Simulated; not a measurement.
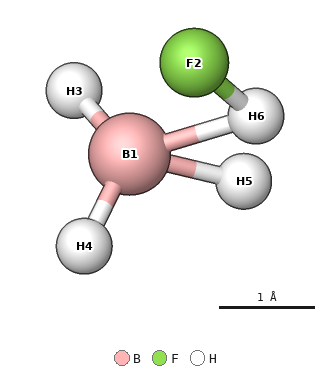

Figure 1. The starting structure (ball-and-stick view, seen at a tilt; atoms are numbered from 1 in the order of the input). Bond lengths as drawn: B–H 1.20 to 1.44 Å and F–H 1.13 Å.

Molecular dynamics, with input and output: BH4F (part 1 of 5)

BH4F, computed with RKS PBE0/def2-SVP.

It belongs to a series of runs on one base structure; here: dynamics from the highest image of the converged band. Figures and captions count atoms from 1; the log counts them from 0 in places.

Input file
```yaml
crystal:
  periodic: [false, false, false]
  atoms:
    - { symbol: B, position_ang: [0.012584, -0.232953, 0.021176] }
    - { symbol: F, position_ang: [0.010693, 0.063036, 1.623035] }
    - { symbol: H, position_ang: [1.061283, 0.11011, -0.455948] }
    - { symbol: H, position_ang: [-1.055578, 0.055699, -0.4488] }
    - { symbol: H, position_ang: [0.046041, -1.518832, 0.285223] }
    - { symbol: H, position_ang: [0.036376, -1.002961, 1.239514] }
basis:
  gaussian: { orbitals: def2-SVP }
hamiltonian:
  xc: pbe0
md:
  timestep: 0.5
  n_steps: 200
  ensemble: nve
  temperature: 100.0
  initial_velocities: maxwell_boltzmann
  seed: 5064
```

Launched with:
```bash
dft run input.yaml --threads 1 --pin off --max-ram 2048MiB --backend cpu --events-out ev --progress --plain --runs-dir out
```

Log
```
Engine: dft, x86_64-unknown-linux-gnu
Functional definition: PBE0
  parameter a = 0.25
  parameter kappa = 0.804
  parameter beta = 0.06672455060314922
  exchange = (1 - a)*pbe_x(kappa = kappa, mu = beta*pi^2/3) + a*exact_x
  correlation = pbe_c(beta = beta)
524 factors; integrals over basis functions are off by at most 5.4e-4 eV
mean field evaluation 1: about -3449.4547 eV, gradient 1.9e1 eV
mean field evaluation 2: about -3449.6944 eV, gradient 1.9e1 eV
mean field evaluation 4: about -3450.3618 eV, gradient 5.7e-1 eV
mean field evaluation 8: about -3450.3585 eV, gradient 1.7e-3 eV
mean field -3450.35847658 eV, -126.7983352774 hartree, gradient 2.6e-5 eV, S^2 0.000000; 0 other end points of the search recorded, 0 dependent functions left out
the calculation of the forces begins
reference -3450.35849605 eV, -126.7983359928 hartree; 9, 9 occupied and 39, 39 virtual orbitals, 524 factors
md step     0: t =     0.00 fs  T =   100.0 K  F+E_penalty+E_count = -3450.35847658 eV  E_kin = 0.051704 eV  conserved = -3450.30677258 eV  (20 SCF iters)
these checks for a lower state are left out or cut short: starts, cluster_reference, orbital_swaps, neighbouring_geometries, increment
524 factors; integrals over basis functions are off by at most 5.3e-4 eV
mean field evaluation 16: about -3450.3577 eV, gradient 2.7e-4 eV
mean field -3450.35772967 eV, -126.7983078289 hartree, gradient 5.3e-6 eV, S^2 0.000000; 0 other end points of the search recorded, 0 dependent functions left out
the calculation of the forces begins
reference -3450.35774916 eV, -126.7983085452 hartree; 9, 9 occupied and 39, 39 virtual orbitals, 524 factors
md step     1: t =     0.50 fs  T =    98.6 K  F+E_penalty+E_count = -3450.35772967 eV  E_kin = 0.050961 eV  conserved = -3450.30676834 eV  (21 SCF iters)
[... from here on the SCF iterations and repeated set-up lines of each step are left out, up to the last step ...]
md step     2: t =     1.00 fs  T =    94.5 K  F+E_penalty+E_count = -3450.35562596 eV  E_kin = 0.048869 eV  conserved = -3450.30675679 eV  (20 SCF iters)
md step     3: t =     1.50 fs  T =    88.2 K  F+E_penalty+E_count = -3450.35234936 eV  E_kin = 0.045610 eV  conserved = -3450.30673963 eV  (20 SCF iters)
md step     4: t =     2.00 fs  T =    80.2 K  F+E_penalty+E_count = -3450.34817276 eV  E_kin = 0.041454 eV  conserved = -3450.30671924 eV  (20 SCF iters)
md step     5: t =     2.50 fs  T =    71.0 K  F+E_penalty+E_count = -3450.34342065 eV  E_kin = 0.036722 eV  conserved = -3450.30669820 eV  (20 SCF iters)
md step     6: t =     3.00 fs  T =    61.4 K  F+E_penalty+E_count = -3450.33842806 eV  E_kin = 0.031749 eV  conserved = -3450.30667886 eV  (20 SCF iters)
md step     7: t =     3.50 fs  T =    51.9 K  F+E_penalty+E_count = -3450.33350314 eV  E_kin = 0.026840 eV  conserved = -3450.30666301 eV  (20 SCF iters)
md step     8: t =     4.00 fs  T =    43.0 K  F+E_penalty+E_count = -3450.32889880 eV  E_kin = 0.022247 eV  conserved = -3450.30665162 eV  (20 SCF iters)
md step     9: t =     4.50 fs  T =    35.1 K  F+E_penalty+E_count = -3450.32479729 eV  E_kin = 0.018153 eV  conserved = -3450.30664477 eV  (20 SCF iters)
md step    10: t =     5.00 fs  T =    28.4 K  F+E_penalty+E_count = -3450.32130896 eV  E_kin = 0.014667 eV  conserved = -3450.30664175 eV  (20 SCF iters)
md step    11: t =     5.50 fs  T =    22.9 K  F+E_penalty+E_count = -3450.31848380 eV  E_kin = 0.011843 eV  conserved = -3450.30664123 eV  (20 SCF iters)
md step    12: t =     6.00 fs  T =    18.7 K  F+E_penalty+E_count = -3450.31633242 eV  E_kin = 0.009691 eV  conserved = -3450.30664165 eV  (20 SCF iters)
md step    13: t =     6.50 fs  T =    15.9 K  F+E_penalty+E_count = -3450.31485060 eV  E_kin = 0.008209 eV  conserved = -3450.30664161 eV  (20 SCF iters)
md step    14: t =     7.00 fs  T =    14.3 K  F+E_penalty+E_count = -3450.31404116 eV  E_kin = 0.007401 eV  conserved = -3450.30664027 eV  (20 SCF iters)
md step    15: t =     7.50 fs  T =    14.1 K  F+E_penalty+E_count = -3450.31392702 eV  E_kin = 0.007289 eV  conserved = -3450.30663759 eV  (20 SCF iters)
md step    16: t =     8.00 fs  T =    15.3 K  F+E_penalty+E_count = -3450.31455133 eV  E_kin = 0.007917 eV  conserved = -3450.30663442 eV  (20 SCF iters)
md step    17: t =     8.50 fs  T =    18.0 K  F+E_penalty+E_count = -3450.31596390 eV  E_kin = 0.009332 eV  conserved = -3450.30663229 eV  (20 SCF iters)
md step    18: t =     9.00 fs  T =    22.4 K  F+E_penalty+E_count = -3450.31819742 eV  E_kin = 0.011565 eV  conserved = -3450.30663292 eV  (20 SCF iters)
md step    19: t =     9.50 fs  T =    28.2 K  F+E_penalty+E_count = -3450.32124021 eV  E_kin = 0.014602 eV  conserved = -3450.30663773 eV  (21 SCF iters)
md step    20: t =    10.00 fs  T =    35.5 K  F+E_penalty+E_count = -3450.32501435 eV  E_kin = 0.018367 eV  conserved = -3450.30664732 eV  (20 SCF iters)
md step    21: t =    10.50 fs  T =    43.9 K  F+E_penalty+E_count = -3450.32936671 eV  E_kin = 0.022706 eV  conserved = -3450.30666118 eV  (20 SCF iters)
md step    22: t =    11.00 fs  T =    53.0 K  F+E_penalty+E_count = -3450.33407701 eV  E_kin = 0.027399 eV  conserved = -3450.30667777 eV  (20 SCF iters)
md step    23: t =    11.50 fs  T =    62.3 K  F+E_penalty+E_count = -3450.33888229 eV  E_kin = 0.032187 eV  conserved = -3450.30669486 eV  (20 SCF iters)
md step    24: t =    12.00 fs  T =    71.2 K  F+E_penalty+E_count = -3450.34351226 eV  E_kin = 0.036802 eV  conserved = -3450.30671000 eV  (20 SCF iters)
md step    25: t =    12.50 fs  T =    79.3 K  F+E_penalty+E_count = -3450.34772792 eV  E_kin = 0.041007 eV  conserved = -3450.30672108 eV  (20 SCF iters)
md step    26: t =    13.00 fs  T =    86.3 K  F+E_penalty+E_count = -3450.35135523 eV  E_kin = 0.044629 eV  conserved = -3450.30672666 eV  (20 SCF iters)
md step    27: t =    13.50 fs  T =    92.0 K  F+E_penalty+E_count = -3450.35430819 eV  E_kin = 0.047582 eV  conserved = -3450.30672613 eV  (20 SCF iters)
md step    28: t =    14.00 fs  T =    96.5 K  F+E_penalty+E_count = -3450.35659846 eV  E_kin = 0.049879 eV  conserved = -3450.30671974 eV  (21 SCF iters)
md step    29: t =    14.50 fs  T =    99.8 K  F+E_penalty+E_count = -3450.35833193 eV  E_kin = 0.051624 eV  conserved = -3450.30670834 eV  (21 SCF iters)
md step    30: t =    15.00 fs  T =   102.5 K  F+E_penalty+E_count = -3450.35969446 eV  E_kin = 0.053001 eV  conserved = -3450.30669325 eV  (20 SCF iters)
md step    31: t =    15.50 fs  T =   104.9 K  F+E_penalty+E_count = -3450.36093077 eV  E_kin = 0.054255 eV  conserved = -3450.30667603 eV  (22 SCF iters)
md step    32: t =    16.00 fs  T =   107.7 K  F+E_penalty+E_count = -3450.36231957 eV  E_kin = 0.055661 eV  conserved = -3450.30665822 eV  (22 SCF iters)
md step    33: t =    16.50 fs  T =   111.2 K  F+E_penalty+E_count = -3450.36414847 eV  E_kin = 0.057507 eV  conserved = -3450.30664130 eV  (22 SCF iters)
md step    34: t =    17.00 fs  T =   116.2 K  F+E_penalty+E_count = -3450.36669053 eV  E_kin = 0.060064 eV  conserved = -3450.30662662 eV  (22 SCF iters)
md step    35: t =    17.50 fs  T =   122.9 K  F+E_penalty+E_count = -3450.37018292 eV  E_kin = 0.063567 eV  conserved = -3450.30661555 eV  (22 SCF iters)
md step    36: t =    18.00 fs  T =   131.9 K  F+E_penalty+E_count = -3450.37480713 eV  E_kin = 0.068198 eV  conserved = -3450.30660958 eV  (22 SCF iters)
md step    37: t =    18.50 fs  T =   143.2 K  F+E_penalty+E_count = -3450.38066865 eV  E_kin = 0.074058 eV  conserved = -3450.30661046 eV  (22 SCF iters)
md step    38: t =    19.00 fs  T =   157.0 K  F+E_penalty+E_count = -3450.38777450 eV  E_kin = 0.081154 eV  conserved = -3450.30662020 eV  (22 SCF iters)
md step    39: t =    19.50 fs  T =   172.8 K  F+E_penalty+E_count = -3450.39600931 eV  E_kin = 0.089369 eV  conserved = -3450.30664060 eV  (21 SCF iters)
md step    40: t =    20.00 fs  T =   190.4 K  F+E_penalty+E_count = -3450.40511712 eV  E_kin = 0.098445 eV  conserved = -3450.30667206 eV  (22 SCF iters)
md step    41: t =    20.50 fs  T =   208.9 K  F+E_penalty+E_count = -3450.41470617 eV  E_kin = 0.107995 eV  conserved = -3450.30671157 eV  (21 SCF iters)
md step    42: t =    21.00 fs  T =   227.4 K  F+E_penalty+E_count = -3450.42430468 eV  E_kin = 0.117554 eV  conserved = -3450.30675058 eV  (21 SCF iters)
md step    43: t =    21.50 fs  T =   245.1 K  F+E_penalty+E_count = -3450.43349549 eV  E_kin = 0.126721 eV  conserved = -3450.30677426 eV  (22 SCF iters)
md step    44: t =    22.00 fs  T =   261.8 K  F+E_penalty+E_count = -3450.44213066 eV  E_kin = 0.135365 eV  conserved = -3450.30676577 eV  (22 SCF iters)
md step    45: t =    22.50 fs  T =   278.2 K  F+E_penalty+E_count = -3450.45055709 eV  E_kin = 0.143840 eV  conserved = -3450.30671680 eV  (22 SCF iters)
md step    46: t =    23.00 fs  T =   296.0 K  F+E_penalty+E_count = -3450.45969592 eV  E_kin = 0.153055 eV  conserved = -3450.30664110 eV  (22 SCF iters)
md step    47: t =    23.50 fs  T =   317.6 K  F+E_penalty+E_count = -3450.47079113 eV  E_kin = 0.164212 eV  conserved = -3450.30657895 eV  (22 SCF iters)
md step    48: t =    24.00 fs  T =   344.7 K  F+E_penalty+E_count = -3450.48478969 eV  E_kin = 0.178210 eV  conserved = -3450.30657990 eV  (22 SCF iters)
md step    49: t =    24.50 fs  T =   377.1 K  F+E_penalty+E_count = -3450.50162749 eV  E_kin = 0.194960 eV  conserved = -3450.30666762 eV  (22 SCF iters)
md step    50: t =    25.00 fs  T =   412.2 K  F+E_penalty+E_count = -3450.51992469 eV  E_kin = 0.213109 eV  conserved = -3450.30681553 eV  (22 SCF iters)
md step    51: t =    25.50 fs  T =   445.7 K  F+E_penalty+E_count = -3450.53742721 eV  E_kin = 0.230470 eV  conserved = -3450.30695766 eV  (22 SCF iters)
md step    52: t =    26.00 fs  T =   473.8 K  F+E_penalty+E_count = -3450.55201681 eV  E_kin = 0.244988 eV  conserved = -3450.30702908 eV  (22 SCF iters)
md step    53: t =    26.50 fs  T =   494.5 K  F+E_penalty+E_count = -3450.56269452 eV  E_kin = 0.255692 eV  conserved = -3450.30700257 eV  (22 SCF iters)
md step    54: t =    27.00 fs  T =   508.8 K  F+E_penalty+E_count = -3450.56999267 eV  E_kin = 0.263095 eV  conserved = -3450.30689757 eV  (21 SCF iters)
md step    55: t =    27.50 fs  T =   520.1 K  F+E_penalty+E_count = -3450.57567135 eV  E_kin = 0.268907 eV  conserved = -3450.30676392 eV  (22 SCF iters)
md step    56: t =    28.00 fs  T =   532.4 K  F+E_penalty+E_count = -3450.58193277 eV  E_kin = 0.275275 eV  conserved = -3450.30665796 eV  (22 SCF iters)
md step    57: t =    28.50 fs  T =   549.1 K  F+E_penalty+E_count = -3450.59052140 eV  E_kin = 0.283898 eV  conserved = -3450.30662312 eV  (22 SCF iters)
md step    58: t =    29.00 fs  T =   571.2 K  F+E_penalty+E_count = -3450.60202224 eV  E_kin = 0.295344 eV  conserved = -3450.30667782 eV  (22 SCF iters)
md step    59: t =    29.50 fs  T =   597.2 K  F+E_penalty+E_count = -3450.61556132 eV  E_kin = 0.308753 eV  conserved = -3450.30680820 eV  (21 SCF iters)
md step    60: t =    30.00 fs  T =   622.9 K  F+E_penalty+E_count = -3450.62902866 eV  E_kin = 0.322063 eV  conserved = -3450.30696553 eV  (22 SCF iters)
md step    61: t =    30.50 fs  T =   643.6 K  F+E_penalty+E_count = -3450.63985278 eV  E_kin = 0.332778 eV  conserved = -3450.30707506 eV  (21 SCF iters)
md step    62: t =    31.00 fs  T =   655.8 K  F+E_penalty+E_count = -3450.64616430 eV  E_kin = 0.339098 eV  conserved = -3450.30706617 eV  (22 SCF iters)
md step    63: t =    31.50 fs  T =   659.4 K  F+E_penalty+E_count = -3450.64786817 eV  E_kin = 0.340946 eV  conserved = -3450.30692182 eV  (21 SCF iters)
md step    64: t =    32.00 fs  T =   657.9 K  F+E_penalty+E_count = -3450.64689061 eV  E_kin = 0.340176 eV  conserved = -3450.30671433 eV  (21 SCF iters)
md step    65: t =    32.50 fs  T =   656.7 K  F+E_penalty+E_count = -3450.64611168 eV  E_kin = 0.339534 eV  conserved = -3450.30657766 eV  (21 SCF iters)
md step    66: t =    33.00 fs  T =   659.2 K  F+E_penalty+E_count = -3450.64743567 eV  E_kin = 0.340826 eV  conserved = -3450.30660919 eV  (20 SCF iters)
md step    67: t =    33.50 fs  T =   664.6 K  F+E_penalty+E_count = -3450.65041024 eV  E_kin = 0.343625 eV  conserved = -3450.30678546 eV  (21 SCF iters)
md step    68: t =    34.00 fs  T =   668.4 K  F+E_penalty+E_count = -3450.65257463 eV  E_kin = 0.345593 eV  conserved = -3450.30698210 eV  (22 SCF iters)
md step    69: t =    34.50 fs  T =   665.7 K  F+E_penalty+E_count = -3450.65125254 eV  E_kin = 0.344176 eV  conserved = -3450.30707650 eV  (22 SCF iters)
md step    70: t =    35.00 fs  T =   654.3 K  F+E_penalty+E_count = -3450.64533798 eV  E_kin = 0.338310 eV  conserved = -3450.30702777 eV  (22 SCF iters)
md step    71: t =    35.50 fs  T =   636.3 K  F+E_penalty+E_count = -3450.63589662 eV  E_kin = 0.329017 eV  conserved = -3450.30687918 eV  (21 SCF iters)
md step    72: t =    36.00 fs  T =   616.6 K  F+E_penalty+E_count = -3450.62550122 eV  E_kin = 0.318789 eV  conserved = -3450.30671186 eV  (21 SCF iters)
md step    73: t =    36.50 fs  T =   600.3 K  F+E_penalty+E_count = -3450.61696020 eV  E_kin = 0.310360 eV  conserved = -3450.30659987 eV  (22 SCF iters)
md step    74: t =    37.00 fs  T =   590.9 K  F+E_penalty+E_count = -3450.61213123 eV  E_kin = 0.305545 eV  conserved = -3450.30658670 eV  (21 SCF iters)
md step    75: t =    37.50 fs  T =   589.0 K  F+E_penalty+E_count = -3450.61121495 eV  E_kin = 0.304537 eV  conserved = -3450.30667765 eV  (21 SCF iters)
md step    76: t =    38.00 fs  T =   591.5 K  F+E_penalty+E_count = -3450.61267513 eV  E_kin = 0.305837 eV  conserved = -3450.30683838 eV  (22 SCF iters)
md step    77: t =    38.50 fs  T =   593.4 K  F+E_penalty+E_count = -3450.61381047 eV  E_kin = 0.306812 eV  conserved = -3450.30699870 eV  (21 SCF iters)
md step    78: t =    39.00 fs  T =   589.6 K  F+E_penalty+E_count = -3450.61189443 eV  E_kin = 0.304823 eV  conserved = -3450.30707101 eV  (22 SCF iters)
md step    79: t =    39.50 fs  T =   577.4 K  F+E_penalty+E_count = -3450.60555697 eV  E_kin = 0.298563 eV  conserved = -3450.30699369 eV  (21 SCF iters)
md step    80: t =    40.00 fs  T =   558.8 K  F+E_penalty+E_count = -3450.59572384 eV  E_kin = 0.288937 eV  conserved = -3450.30678638 eV  (21 SCF iters)
md step    81: t =    40.50 fs  T =   539.1 K  F+E_penalty+E_count = -3450.58530001 eV  E_kin = 0.278732 eV  conserved = -3450.30656850 eV  (22 SCF iters)
md step    82: t =    41.00 fs  T =   523.9 K  F+E_penalty+E_count = -3450.57739085 eV  E_kin = 0.270902 eV  conserved = -3450.30648917 eV  (22 SCF iters)
md step    83: t =    41.50 fs  T =   515.5 K  F+E_penalty+E_count = -3450.57311991 eV  E_kin = 0.266514 eV  conserved = -3450.30660557 eV  (21 SCF iters)
md step    84: t =    42.00 fs  T =   510.5 K  F+E_penalty+E_count = -3450.57079186 eV  E_kin = 0.263962 eV  conserved = -3450.30682992 eV  (22 SCF iters)
md step    85: t =    42.50 fs  T =   503.1 K  F+E_penalty+E_count = -3450.56715289 eV  E_kin = 0.260147 eV  conserved = -3450.30700636 eV  (22 SCF iters)
md step    86: t =    43.00 fs  T =   488.6 K  F+E_penalty+E_count = -3450.55967006 eV  E_kin = 0.252638 eV  conserved = -3450.30703200 eV  (22 SCF iters)
md step    87: t =    43.50 fs  T =   466.4 K  F+E_penalty+E_count = -3450.54807875 eV  E_kin = 0.241169 eV  conserved = -3450.30690988 eV  (21 SCF iters)
md step    88: t =    44.00 fs  T =   440.3 K  F+E_penalty+E_count = -3450.53437116 eV  E_kin = 0.227653 eV  conserved = -3450.30671766 eV  (22 SCF iters)
md step    89: t =    44.50 fs  T =   416.0 K  F+E_penalty+E_count = -3450.52162181 eV  E_kin = 0.215072 eV  conserved = -3450.30654993 eV  (22 SCF iters)
md step    90: t =    45.00 fs  T =   398.5 K  F+E_penalty+E_count = -3450.51250822 eV  E_kin = 0.206031 eV  conserved = -3450.30647700 eV  (21 SCF iters)
md step    91: t =    45.50 fs  T =   390.0 K  F+E_penalty+E_count = -3450.50818698 eV  E_kin = 0.201660 eV  conserved = -3450.30652744 eV  (22 SCF iters)
md step    92: t =    46.00 fs  T =   389.1 K  F+E_penalty+E_count = -3450.50783867 eV  E_kin = 0.201156 eV  conserved = -3450.30668287 eV  (22 SCF iters)
md step    93: t =    46.50 fs  T =   390.9 K  F+E_penalty+E_count = -3450.50898119 eV  E_kin = 0.202102 eV  conserved = -3450.30687904 eV  (22 SCF iters)
md step    94: t =    47.00 fs  T =   389.7 K  F+E_penalty+E_count = -3450.50851784 eV  E_kin = 0.201498 eV  conserved = -3450.30701937 eV  (22 SCF iters)
md step    95: t =    47.50 fs  T =   381.5 K  F+E_penalty+E_count = -3450.50426355 eV  E_kin = 0.197249 eV  conserved = -3450.30701452 eV  (22 SCF iters)
md step    96: t =    48.00 fs  T =   366.4 K  F+E_penalty+E_count = -3450.49629828 eV  E_kin = 0.189453 eV  conserved = -3450.30684560 eV  (21 SCF iters)
md step    97: t =    48.50 fs  T =   349.3 K  F+E_penalty+E_count = -3450.48719181 eV  E_kin = 0.180584 eV  conserved = -3450.30660827 eV  (22 SCF iters)
md step    98: t =    49.00 fs  T =   336.6 K  F+E_penalty+E_count = -3450.48051556 eV  E_kin = 0.174047 eV  conserved = -3450.30646831 eV  (22 SCF iters)
md step    99: t =    49.50 fs  T =   332.3 K  F+E_penalty+E_count = -3450.47836466 eV  E_kin = 0.171834 eV  conserved = -3450.30653081 eV  (20 SCF iters)
md step   100: t =    50.00 fs  T =   334.7 K  F+E_penalty+E_count = -3450.47980573 eV  E_kin = 0.173061 eV  conserved = -3450.30674507 eV  (22 SCF iters)
md step   101: t =    50.50 fs  T =   337.8 K  F+E_penalty+E_count = -3450.48162044 eV  E_kin = 0.174670 eV  conserved = -3450.30695021 eV  (22 SCF iters)
md step   102: t =    51.00 fs  T =   335.9 K  F+E_penalty+E_count = -3450.48067861 eV  E_kin = 0.173665 eV  conserved = -3450.30701333 eV  (22 SCF iters)
md step   103: t =    51.50 fs  T =   327.0 K  F+E_penalty+E_count = -3450.47596292 eV  E_kin = 0.169049 eV  conserved = -3450.30691372 eV  (22 SCF iters)
md step   104: t =    52.00 fs  T =   313.8 K  F+E_penalty+E_count = -3450.46895194 eV  E_kin = 0.162227 eV  conserved = -3450.30672519 eV  (22 SCF iters)
md step   105: t =    52.50 fs  T =   301.7 K  F+E_penalty+E_count = -3450.46253780 eV  E_kin = 0.155986 eV  conserved = -3450.30655158 eV  (22 SCF iters)
md step   106: t =    53.00 fs  T =   295.8 K  F+E_penalty+E_count = -3450.45942294 eV  E_kin = 0.152949 eV  conserved = -3450.30647366 eV  (22 SCF iters)
md step   107: t =    53.50 fs  T =   298.4 K  F+E_penalty+E_count = -3450.46082770 eV  E_kin = 0.154302 eV  conserved = -3450.30652606 eV  (21 SCF iters)
md step   108: t =    54.00 fs  T =   308.0 K  F+E_penalty+E_count = -3450.46592185 eV  E_kin = 0.159229 eV  conserved = -3450.30669324 eV  (23 SCF iters)
md step   109: t =    54.50 fs  T =   319.5 K  F+E_penalty+E_count = -3450.47209008 eV  E_kin = 0.165181 eV  conserved = -3450.30690946 eV  (23 SCF iters)
md step   110: t =    55.00 fs  T =   326.7 K  F+E_penalty+E_count = -3450.47599152 eV  E_kin = 0.168918 eV  conserved = -3450.30707384 eV  (22 SCF iters)
md step   111: t =    55.50 fs  T =   325.1 K  F+E_penalty+E_count = -3450.47515270 eV  E_kin = 0.168065 eV  conserved = -3450.30708768 eV  (22 SCF iters)
md step   112: t =    56.00 fs  T =   314.4 K  F+E_penalty+E_count = -3450.46946441 eV  E_kin = 0.162546 eV  conserved = -3450.30691860 eV  (22 SCF iters)
md step   113: t =    56.50 fs  T =   299.7 K  F+E_penalty+E_count = -3450.46159896 eV  E_kin = 0.154946 eV  conserved = -3450.30665343 eV  (23 SCF iters)
md step   114: t =    57.00 fs  T =   288.5 K  F+E_penalty+E_count = -3450.45562746 eV  E_kin = 0.149161 eV  conserved = -3450.30646670 eV  (23 SCF iters)
md step   115: t =    57.50 fs  T =   286.0 K  F+E_penalty+E_count = -3450.45438828 eV  E_kin = 0.147898 eV  conserved = -3450.30649010 eV  (20 SCF iters)
```

Time and hardware: the PBE0/def2-SVP dynamics run behind this (6 atoms in its input) took 60 s on one thread of AMD EPYC 9R45 (Zen 5), with a peak memory of 0.1 GiB. The host was shared, so the time is rough. The program was a development build.
